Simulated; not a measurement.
Consider BClO···C$_{2}$H$_{6}$.

```xyz
11

B    -1.0519    2.0072    1.2736
C     0.9317   -0.2200   -0.6114
C    -0.1826   -1.2383   -0.4443
O    -1.4847    2.4794    0.2543
H     0.5430    0.7415   -0.9547
Cl   -0.4556    1.3545    2.7025
H     1.6690   -0.5561   -1.3442
H     1.4645   -0.0509    0.3283
H    -0.7089   -1.4077   -1.3862
H    -0.9273   -0.9077    0.2846
H     0.2030   -2.2018   -0.1027
```

The product side of a reaction path; geometry: PBE0-D4/def2-TZVP.

These are results of RKS PBE0-D4/def2-TZVPP, not measurements.

What will maps of the electron density and electron localisation function show?

Answer. C–H (1.09 Å): ρ at the midpoint is about 2 e/Å³; the ELF climbs to about 1 towards the hydrogen, as it does in any bond to H: an ordinary covalent bond to hydrogen.

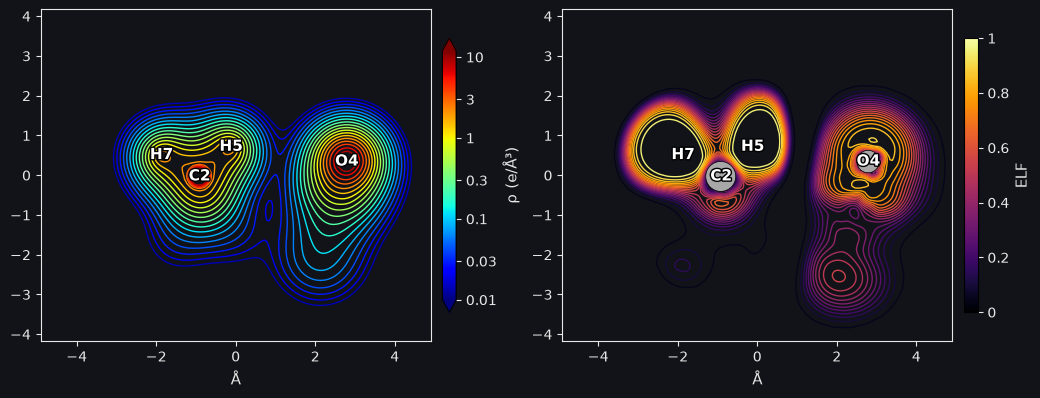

Computed electron density and electron localisation function on the plane of atoms H5, C2 and H7, in this order. Grey discs cover the atomic cores in the ELF map. 

The PBE0-D4/def2-TZVPP run behind this (11 atoms in its input) took 2 s of wall time on 4 threads of Arm Neoverse V2. Launch command: `dft run in.yaml --threads 4 --pin off --events-out ev --progress --plain --max-ram 9574MiB`. The host was shared, so the time is rough. The program was a development build.
